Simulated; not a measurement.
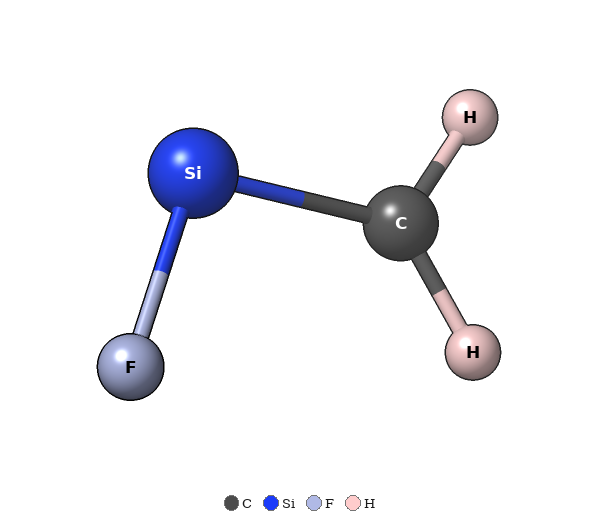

A ball-and-stick model of a molecule.

Charge −1, singlet. The geometry was computed by an optimisation with PBE0-D4/def2-TZVPD. No frequency run is at hand to confirm it as a minimum.

### Give the formula.

CH₂FSi⁻, 5 atoms: 1 carbon, 2 hydrogen, 1 fluorine and 1 silicon.

### How many sets of symmetry-equivalent atoms are there?

5: 1 C, 1 Si, 1 F, 1 H, 1 H.

The PBE0-D4/def2-TZVPD run behind this (5 atoms in its input) needed 14 s on 2 threads of Arm Neoverse V2. The host was shared with other jobs. The program was a development build.
